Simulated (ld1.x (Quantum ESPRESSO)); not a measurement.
# Probing ld1.x with odd inputs (Fe, ultrasoft)

A potential is built and tested first. Its input is then changed in one place at a time, on purpose and often against sense, to learn how the program reacts.

The numbers are computed with ld1.x (Quantum ESPRESSO) 7.5 (LDA (PZ), scalar-relativistic, spin-unpolarised reference atom).

8 further runs of the same task are left out: 3 that didn't finish, 5 set aside as unsound or not needed.

### Step 1. The atom and the settings

The settings as typed:

```
element                 : iron (Fe, Z = 26)
type                    : ultrasoft
frozen core             : [Ne]
valence charge          : 16
reference configuration : 3s2 3p6 3d6 4s2 4p0
partial waves           : 3s (bound): rcut 1.45, rcutus 1.60 bohr; 4s (bound): rcut 1.45, rcutus 1.60 bohr; 3p (bound): rcut 1.25, rcutus 1.35 bohr; 4p (bound, empty): rcut 1.25, rcutus 1.35 bohr; 3d (bound): rcut 1.20, rcutus 1.35 bohr; 3d channel at 3.6 Ry: rcut 1.20, rcutus 1.35 bohr
local potential         : all-electron potential smoothed inside 1.05 bohr (lloc = -1)
core correction         : not asked for
augmentation charge     : PSQ, radius 1.25 bohr
```

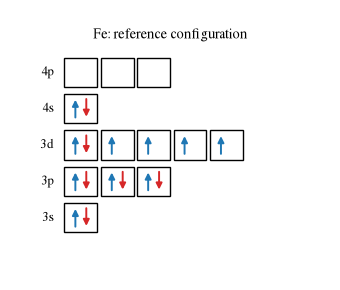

The outer shells as boxes. The arrows follow Hund's rule for the drawing; the calculation itself is spin-unpolarised.

An earlier all-electron run gives the scale for the radii.

All-electron outer shells of the reference configuration (LDA (PZ), scalar-relativistic, ld1.x):

```
shell  level (eV)  outermost node (bohr)  outermost maximum (bohr)
   2s     -817.90                   0.08                      0.22
   2p     -698.00                      –                      0.18
   3s      -93.51                   0.33                      0.70
   3p      -59.93                   0.30                      0.72
   3d       -7.75                      –                      0.71
   4s       -5.49                   1.01                      2.38
   4p       -1.44                   1.10                      3.29
```

### Step 2. The unchanged input

Fe.in

```
 &input
   title='Fe', zed=26., rel=1, dft='PZ', iswitch=3,
   config='[Ar] 3d6 4s2 4p0',
   nld=3, rlderiv=1.75, eminld=-9.0, emaxld=5.0, deld=0.04
 /
 &inputp
   pseudotype=3, tm=.true., lloc=-1, rcloc=1.05,
   nlcc=.false.,
   which_augfun='PSQ', rmatch_augfun=1.25,
   file_pseudopw='Fe.UPF', file_wfcaegen='ae.wfc', file_wfcncgen='nc.wfc', file_beta='beta', file_chi='chi', file_wfcusgen='us.wfc'
 /
6
3S  1  0   2.00   0.00  1.45  1.60  0.0
4S  2  0   2.00   0.00  1.45  1.60  0.0
3P  2  1   6.00   0.00  1.25  1.35  0.0
4P  3  1   0.00   0.00  1.25  1.35  0.0
3D  3  2   6.00   0.00  1.20  1.35  0.0
3D  3  2   0.00   3.60  1.20  1.35  0.0
 &test
   configts(1)='3s2 3p6 3d6 4s2 4p0'
 /
```

Command:

```sh
ld1.x < Fe.in > Fe.out
```

What the program wrote to Fe.out (without the banner and most projector matrices):

```text
     Program LD1 v.7.5
     --------------------------- All-electron run ----------------------------

     Fe
     scalar relativistic calculation

     atomic number is 26.00
     dft =PZ   lsd =0 sic =0 latt =0  beta=0.20 tr2=1.0E-14
     Exchange-correlation= PZ
                           (   1   1   0   0   0   0   0)
     mesh =1191 r(mesh) = 101.18024 a.u. xmin = -7.00 dx = 0.01250
     1 Ry =  13.60569312 eV, c = 137.03599908

     n l     nl                  e(Ry)          e(Ha)          e(eV)
     1 0     1S 1( 2.00)      -513.2623      -256.6312     -6983.2895
     2 0     2S 1( 2.00)       -60.1147       -30.0574      -817.9028
     2 1     2P 1( 6.00)       -51.3023       -25.6511      -698.0030
     3 0     3S 1( 2.00)        -6.8730        -3.4365       -93.5114
     3 1     3P 1( 6.00)        -4.4045        -2.2023       -59.9266
     3 2     3D 1( 6.00)        -0.5696        -0.2848        -7.7505
     4 0     4S 1( 2.00)        -0.4034        -0.2017        -5.4888
     4 1     4P 1( 0.00)        -0.1055        -0.0528        -1.4354

     final scf error:  3.0E-15 reached in  27 iterations

     Etot =   -2540.370445 Ry,   -1270.185223 Ha,  -34563.500698 eV

     Ekin =    2569.564854 Ry,    1284.782427 Ha,   34960.710863 eV
     Encl =   -6079.342635 Ry,   -3039.671318 Ha,  -82713.670284 eV
     Eh   =    1075.877443 Ry,     537.938722 Ha,   14638.058333 eV
     Exc  =    -106.470108 Ry,     -53.235054 Ha,   -1448.599610 eV

     normalization and overlap integrals

     s(1S/1S) =  1.000000  <r> =   0.0586  <r2> =    0.0046  r(max) =   0.0385
     s(2S/2S) =  1.000000  <r> =   0.2676  <r2> =    0.0845  r(max) =   0.2241
     s(2P/2P) =  1.000000  <r> =   0.2358  <r2> =    0.0684  r(max) =   0.1790
     s(3S/3S) =  1.000000  <r> =   0.8122  <r2> =    0.7625  r(max) =   0.6990
     s(3P/3P) =  1.000000  <r> =   0.8587  <r2> =    0.8715  r(max) =   0.7167
     s(3D/3D) =  1.000000  <r> =   1.1407  <r2> =    1.7632  r(max) =   0.7078
     s(4S/4S) =  1.000000  <r> =   2.9632  <r2> =   10.2249  r(max) =   2.3795
     s(4P/4P) =  1.000000  <r> =   4.3255  <r2> =   22.4724  r(max) =   3.2933

     ------------------------ End of All-electron run ------------------------

     --------------------- Generating US pseudopotential ---------------------

      Generating local potential from pseudized AE potential:
      Matching radius rcloc =   1.0500

      Local pseudo, rcloc= 1.043 Estimated cut-off energy=    22.75 Ry
      Wfc-us  3S rcutus= 1.595  Estimated cut-off energy=    22.11 Ry
      Wfc-us  4S rcutus= 1.595  Estimated cut-off energy=    45.72 Ry
      Wfc-us  3P rcutus= 1.339  Estimated cut-off energy=    46.56 Ry
      Wfc-us  4P rcutus= 1.339  Estimated cut-off energy=    85.51 Ry
      Wfc-us  3D rcutus= 1.339  Estimated cut-off energy=    64.20 Ry
      Wfc-us  3D rcutus= 1.339  Estimated cut-off energy=   116.89 Ry

     Q pseudized with Bessel functions
     Expected ecutrho=     278.9549 due to l1=  2   l2=  2

     ------------------- End of pseudopotential generation -------------------

     [... the all-electron block is printed once more ...]


     Computing logarithmic derivative in   1.75185
     Computing logarithmic derivative in   1.75185
     Computing the partial wave expansion
     R is outside the sphere for l=    0 j= 0.00
     R is outside the sphere for l=    0 j= 0.00
     R is outside the sphere for l=    1 j= 0.00
     R is outside the sphere for l=    1 j= 0.00
     R is outside the sphere for l=    2 j= 0.00
     R is outside the sphere for l=    2 j= 0.00

     ---------------------- Testing the pseudopotential ----------------------

     Fe
     scalar relativistic calculation

     atomic number is 26.00   valence charge is 16.00
     dft =PZ   lsd =0 sic =0 latt =0  beta=0.20 tr2=1.0E-14
     mesh =1191 r(mesh) = 101.18024 xmin = -7.00 dx = 0.01250

     n l     nl             e AE (Ry)        e PS (Ry)    De AE-PS (Ry)
     1 0     3S   1( 2.00)       -6.87296       -6.87292       -0.00004
     2 1     3P   1( 6.00)       -4.40452       -4.40449       -0.00003
     3 2     3D   1( 6.00)       -0.56965       -0.56962       -0.00003
     2 0     4S   1( 2.00)       -0.40342       -0.40341       -0.00001
     3 1     4P   1( 0.00)       -0.10550       -0.10549       -0.00001

     eps = 3.2E-16  iter =  6

     Etot =   -2540.370445 Ry,   -1270.185223 Ha,  -34563.500698 eV
     Etotps =  -251.069963 Ry,    -125.534982 Ha,   -3415.980870 eV

     Ekin =      75.818627 Ry,      37.909313 Ha,    1031.564971 eV
     Encl =    -572.399120 Ry,    -286.199560 Ha,   -7787.886777 eV
     Ehrt =     214.699493 Ry,     107.349746 Ha,    2921.135409 eV
     Ecxc =     -25.459667 Ry,     -12.729833 Ha,    -346.396411 eV
     Epseu=      56.270704 Ry,      28.135352 Ha,     765.601937 eV

     ---------------------- End of pseudopotential test ----------------------
```

Wall time 2.2 s (1 thread, shared host). (Generation and the later configuration tests together.)

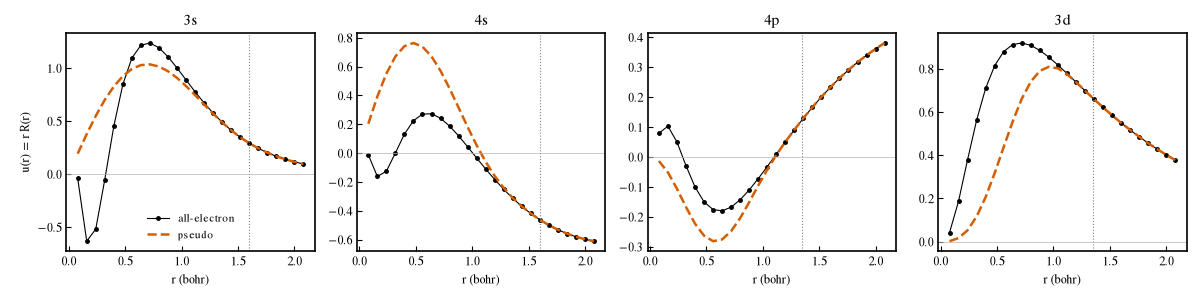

All-electron and pseudo partial waves (3s, 4s, 4p, 3d), with the matching radii dotted. The curves join 26 sampled radii, too few to resolve the innermost nodes.

### Step 3. Configuration tests

Fe.test.in

```
 &input
   title='Fe', zed=26., rel=1, dft='PZ', iswitch=2,
   config='[Ar] 3d6 4s2 4p0'
 /
 &test
   file_pseudo='Fe.UPF', nconf=10,
   configts(1)='3s2 3p6 3d6 4s2 4p0',
   configts(2)='3s2 3p6 3d6 4s1 4p0',
   configts(3)='3s2 3p6 3d6 4s0 4p0',
   configts(4)='3s2 3p6 3d5 4s0 4p0',
   configts(5)='3s2 3p6 3d7 4s0 4p0',
   configts(6)='3s2 3p6 3d5 4s2 4p1',
   configts(7)='3s2 3p6 3d7 4s1 4p0',
   configts(8)='3s2 3p5 3d6 4s2 4p0',
   configts(9)='3s2 3p6 3d6 4s2 4p0', lsdts(9)=1,
   configts(10)='3s2 3p6 3d6 4s1 4p0', lsdts(10)=1
 /
```

Command:

```sh
ld1.x < Fe.test.in > Fe.test.out
```

Fe.test.out, the pseudopotential blocks:

```text
     ---------------------- Testing the pseudopotential ----------------------

     Fe
     scalar relativistic calculation

     atomic number is 26.00   valence charge is 16.00
     dft =PZ   lsd =0 sic =0 latt =0  beta=0.20 tr2=1.0E-14
     mesh =1191 r(mesh) = 101.18024 xmin = -7.00 dx = 0.01250

     n l     nl             e AE (Ry)        e PS (Ry)    De AE-PS (Ry)
     1 0     3S   1( 2.00)       -6.87296       -6.87292       -0.00004
     2 1     3P   1( 6.00)       -4.40452       -4.40449       -0.00003
     3 2     3D   1( 6.00)       -0.56965       -0.56962       -0.00003
     2 0     4S   1( 2.00)       -0.40342       -0.40341       -0.00001
     3 1     4P   1( 0.00)       -0.10550       -0.10549       -0.00001

     eps = 3.2E-16  iter =  6

     Etot =   -2540.370445 Ry,   -1270.185223 Ha,  -34563.500698 eV
     Etotps =  -251.069963 Ry,    -125.534982 Ha,   -3415.980870 eV

     Ekin =      75.818627 Ry,      37.909313 Ha,    1031.564971 eV
     Encl =    -572.399120 Ry,    -286.199560 Ha,   -7787.886777 eV
     Ehrt =     214.699493 Ry,     107.349746 Ha,    2921.135409 eV
     Ecxc =     -25.459667 Ry,     -12.729833 Ha,    -346.396411 eV
     Epseu=      56.270704 Ry,      28.135352 Ha,     765.601937 eV

     ---------------------- End of pseudopotential test ----------------------

     ---------------------- Testing the pseudopotential ----------------------

     Fe
     scalar relativistic calculation

     atomic number is 26.00   valence charge is 16.00
     dft =PZ   lsd =0 sic =0 latt =0  beta=0.20 tr2=1.0E-14
     mesh =1191 r(mesh) = 101.18024 xmin = -7.00 dx = 0.01250

     n l     nl             e AE (Ry)        e PS (Ry)    De AE-PS (Ry)
     1 0     3S   1( 2.00)       -7.50543       -7.50545        0.00002
     2 1     3P   1( 6.00)       -5.03768       -5.03762       -0.00006
     3 2     3D   1( 6.00)       -1.19594       -1.19624        0.00030
     2 0     4S   1( 1.00)       -0.92859       -0.92849       -0.00010
     3 1     4P   1( 0.00)       -0.55469       -0.55467       -0.00002

     eps = 9.4E-15  iter = 10

     Etot =   -2539.710356 Ry,   -1269.855178 Ha,  -34554.519721 eV
     Etotps =  -250.409860 Ry,    -125.204930 Ha,   -3406.999713 eV
     dEtot_ae =       0.660090 Ry
     dEtot_ps =       0.660103 Ry,   Delta E=      -0.000013 Ry

     Ekin =      73.766383 Ry,      36.883192 Ha,    1003.642770 eV
     Encl =    -562.389384 Ry,    -281.194692 Ha,   -7651.697368 eV
     Ehrt =     204.978198 Ry,     102.489099 Ha,    2788.870452 eV
     Ecxc =     -25.072708 Ry,     -12.536354 Ha,    -341.131577 eV
     Epseu=      58.307651 Ry,      29.153826 Ha,     793.316009 eV

     ---------------------- End of pseudopotential test ----------------------

     ---------------------- Testing the pseudopotential ----------------------

     Fe
     scalar relativistic calculation

     atomic number is 26.00   valence charge is 16.00
     dft =PZ   lsd =0 sic =0 latt =0  beta=0.20 tr2=1.0E-14
     mesh =1191 r(mesh) = 101.18024 xmin = -7.00 dx = 0.01250

     n l     nl             e AE (Ry)        e PS (Ry)    De AE-PS (Ry)
     1 0     3S   1( 2.00)       -8.23548       -8.23563        0.00015
     2 1     3P   1( 6.00)       -5.76799       -5.76792       -0.00007
     3 2     3D   1( 6.00)       -1.91334       -1.91422        0.00087
     2 0     4S   1( 0.00)       -1.49677       -1.49648       -0.00029
     3 1     4P   1( 0.00)       -1.05270       -1.05261       -0.00008

     eps = 4.0E-16  iter =  9

     Etot =   -2538.498203 Ry,   -1269.249101 Ha,  -34538.027538 eV
     Etotps =  -249.197781 Ry,    -124.598891 Ha,   -3390.508536 eV
     dEtot_ae =       1.872243 Ry
     dEtot_ps =       1.872182 Ry,   Delta E=       0.000061 Ry

     Ekin =      70.197489 Ry,      35.098744 Ha,     955.085488 eV
     Encl =    -550.836764 Ry,    -275.418382 Ha,   -7494.515974 eV
     Ehrt =     194.424776 Ry,      97.212388 Ha,    2645.283841 eV
     Ecxc =     -24.673214 Ry,     -12.336607 Ha,    -335.696182 eV
     Epseu=      61.689933 Ry,      30.844966 Ha,     839.334292 eV

     ---------------------- End of pseudopotential test ----------------------
```

7 tests gave no usable energy difference (3s2 3p6 3d5 4s0 4p0; 3s2 3p6 3d7 4s0 4p0; 3s2 3p6 3d5 4s2 4p1; 3s2 3p6 3d7 4s1 4p0; others); the test run stopped with "negative rho".

The tests as a table, with energies relative to 3s2 3p6 3d6 4s2 4p0. The frozen-core shift comes from a second all-electron run, not shown, with the core orbitals held at their reference shape; it is that run's ΔE less the relaxed one.

| valence configuration | charge | ΔE all-electron (eV) | error AE − PS (meV) | frozen-core shift (meV) |
| --- | --- | --- | --- | --- |
| 3s2 3p6 3d6 4s1 4p0 | +1 | 8.981 | -0.2 | +0.9 |
| 3s2 3p6 3d6 4s0 4p0 | +2 | 25.473 | +0.8 | +2.3 |

### Step 4. Does it scatter like the atom?

Taken from the files of the generation run. The phase is arctan(r·u′/u) with u = r·R, unwrapped, with energies in Ry. A pole is an energy at which the radial function vanishes at the test radius. The pseudo phase is shifted by a multiple of π to meet the all-electron one at the reference energy. Levels narrower than the energy grid can be missing from the poles. Left out: s, p, where the overlap operator is not positive , so their phases aren't trusted. The last column is the largest difference on the grid between −1 and +1 Ry.

```tsv
channel	radius (bohr)	reference (Ry)	poles AE	poles PS	window around the reference with phases within 0.05 rad (Ry)	largest difference near zero (rad)
d	1.75	-0.57	0.15	0.15	the whole range	0.001
```

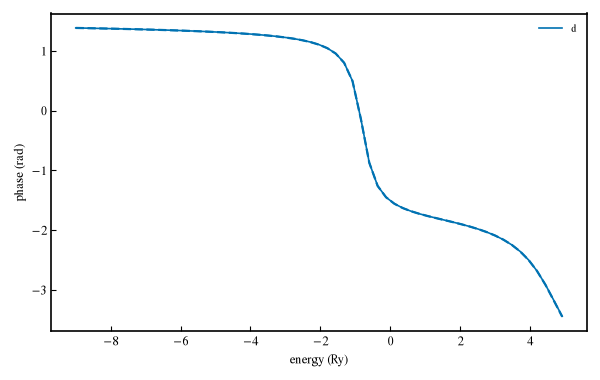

Phases by channel: all-electron solid, pseudo dashed.

### Step 5. Cutoff and ghost test in a Bessel basis

A separate test, outside the generator: the pseudo-atom's Hamiltonian at the reference potential is diagonalised in spherical Bessel functions j_l(qr) that vanish at 20 bohr, with q² up to the cutoff.

No cutoffs are read. The overlap operator is not positive in s, p (lowest eigenvalue -0.892), so the test is not defined there. The ghost test is not conclusive.

### Step 6. Changed on purpose: lloc set to 1 without reordering the list of waves

Changes to Fe.in since step 2:

```diff
@@ -6,3 +6,3 @@
  &inputp
-   pseudotype=3, tm=.true., lloc=-1, rcloc=1.05,
+   pseudotype=3, tm=.true., lloc=1, rcloc=1.05,
    nlcc=.false.,
```

Command:

```sh
ld1.x < Fe.in > Fe.out
```

What the program wrote to Fe.out (without the banner and most projector matrices):

```text
     Program LD1 v.7.5

 %%%%%%%%%%%%%%%%%%%%%%%%%%%%%%%%%%%%%%%%%%%%%%%%%%%%%%%%%%%%%%%%%%%%%%%%%%%%%%
     Error in routine ld1_readin (1):
     only one local channel
 %%%%%%%%%%%%%%%%%%%%%%%%%%%%%%%%%%%%%%%%%%%%%%%%%%%%%%%%%%%%%%%%%%%%%%%%%%%%%%

     stopping ...
```

It took 0.02 s on 1 thread, shared host.

The program refuses the input: "ld1_readin: only one local channel".

### Step 7. Changed on purpose: an energy typed for the occupied state 3P

Changes to Fe.in since step 2:

```diff
@@ -14,3 +14,3 @@
 4S  2  0   2.00   0.00  1.45  1.60  0.0
-3P  2  1   6.00   0.00  1.25  1.35  0.0
+3P  2  1   6.00   0.30  1.25  1.35  0.0
 4P  3  1   0.00   0.00  1.25  1.35  0.0
```

Command:

```sh
ld1.x < Fe.in > Fe.out
```

What the program wrote to Fe.out (without the banner and most projector matrices):

```text
     Program LD1 v.7.5

 %%%%%%%%%%%%%%%%%%%%%%%%%%%%%%%%%%%%%%%%%%%%%%%%%%%%%%%%%%%%%%%%%%%%%%%%%%%%%%
     Error in routine ld1_readin (1):
     unbound states must be empty
 %%%%%%%%%%%%%%%%%%%%%%%%%%%%%%%%%%%%%%%%%%%%%%%%%%%%%%%%%%%%%%%%%%%%%%%%%%%%%%

     stopping ...
```

It took 0.02 s on 1 thread, shared host.

The program refuses the input: "ld1_readin: unbound states must be empty".

### Step 8. Changed on purpose: mesh step dx=0.03

Changes to Fe.in since step 2:

```diff
@@ -1,3 +1,3 @@
  &input
-   title='Fe', zed=26., rel=1, dft='PZ', iswitch=3,
+   title='Fe', zed=26., rel=1, dft='PZ', iswitch=3, dx=0.03,
    config='[Ar] 3d6 4s2 4p0',
```

Command:

```sh
ld1.x < Fe.in > Fe.out
```

The output, Fe.out (without the banner and most projector matrices):

```text
[... the first 41 lines are left out ...]
     s(4P/4P) =  1.000000  <r> =   4.3255  <r2> =   22.4723  r(max) =   3.3264

     ------------------------ End of All-electron run ------------------------

     --------------------- Generating US pseudopotential ---------------------

      Generating local potential from pseudized AE potential:
      Matching radius rcloc =   1.0500

      Local pseudo, rcloc= 1.064 Estimated cut-off energy=    21.86 Ry
      Wfc-us  3S rcutus= 1.619  Estimated cut-off energy=    21.53 Ry
      Wfc-us  4S rcutus= 1.619  Estimated cut-off energy=    44.51 Ry
      Wfc-us  3P rcutus= 1.352  Estimated cut-off energy=    45.71 Ry
      Wfc-us  4P rcutus= 1.352  Estimated cut-off energy=    84.27 Ry
      Wfc-us  3D rcutus= 1.352  Estimated cut-off energy=    62.96 Ry
      Wfc-us  3D rcutus= 1.352  Estimated cut-off energy=   115.08 Ry
      l=   2 integral=    0.000005679 r(ikk)     1.825590437

 %%%%%%%%%%%%%%%%%%%%%%%%%%%%%%%%%%%%%%%%%%%%%%%%%%%%%%%%%%%%%%%%%%%%%%%%%%%%%%
     Error in routine compute_chi (1):
     chi too large beyond r_c
 %%%%%%%%%%%%%%%%%%%%%%%%%%%%%%%%%%%%%%%%%%%%%%%%%%%%%%%%%%%%%%%%%%%%%%%%%%%%%%

     stopping ...
```

Run time: 0.08 s. Hardware: 1 thread, shared host.

The program stops during the generation: "compute_chi: chi too large beyond r_c". The reason: the function χ = (ε − T − V_loc)φ does not vanish beyond the cutoff radius.

### Step 9. Odd change: angular momentum of 4P typed wrongly

Changes to Fe.in since step 2:

```diff
@@ -15,3 +15,3 @@
 3P  2  1   6.00   0.00  1.25  1.35  0.0
-4P  3  1   0.00   0.00  1.25  1.35  0.0
+4P  3  2   0.00   0.00  1.25  1.35  0.0
 3D  3  2   6.00   0.00  1.20  1.35  0.0
```

Command:

```sh
ld1.x < Fe.in > Fe.out
```

What the program wrote to Fe.out (without the banner and most projector matrices):

```text
     Program LD1 v.7.5

 %%%%%%%%%%%%%%%%%%%%%%%%%%%%%%%%%%%%%%%%%%%%%%%%%%%%%%%%%%%%%%%%%%%%%%%%%%%%%%
     Error in routine read_psconfig (4):
     ps-label wrong?
 %%%%%%%%%%%%%%%%%%%%%%%%%%%%%%%%%%%%%%%%%%%%%%%%%%%%%%%%%%%%%%%%%%%%%%%%%%%%%%

     stopping ...
```

It took 0.02 s on 1 thread, shared host.

The program refuses the input: "read_psconfig: ps-label wrong?".

### Step 10. Results

The unchanged input:

| quantity | value |
| --- | --- |
| cutoffs | not determined |
| bound ghosts | not determined |
| largest test error (AE − PS) | +0.8 meV, for 3s2 3p6 3d6 4s0 4p0 (7 tests unsolved) |
| largest phase difference near zero energy, channels read | 0.001 rad |
| lowest eigenvalue of the overlap (Bessel basis) | -0.892 (p) |
| density cutoff estimated by the generator | 279 Ry |

| odd change | end |
| --- | --- |
| lloc set to 1 without reordering the list of waves | refused |
| an energy typed for the occupied state 3P | refused |
| mesh step dx=0.03 | stopped |
| angular momentum of 4P typed wrongly | refused |

The unchanged input by itself. The overlap operator is not positive definite in s, p, so a plane-wave run would break down once the basis is large enough. The worst unpolarised test, 3s2 3p6 3d6 4s0 4p0, is off by 0.8 meV on 25.5 eV; by total energies transferability rates as very good where solved. The test run broke off, so later configurations gave nothing; the verdict rests on few tests. No cutoffs are read.

The program stopped on every changed input, at reading or during the generation.
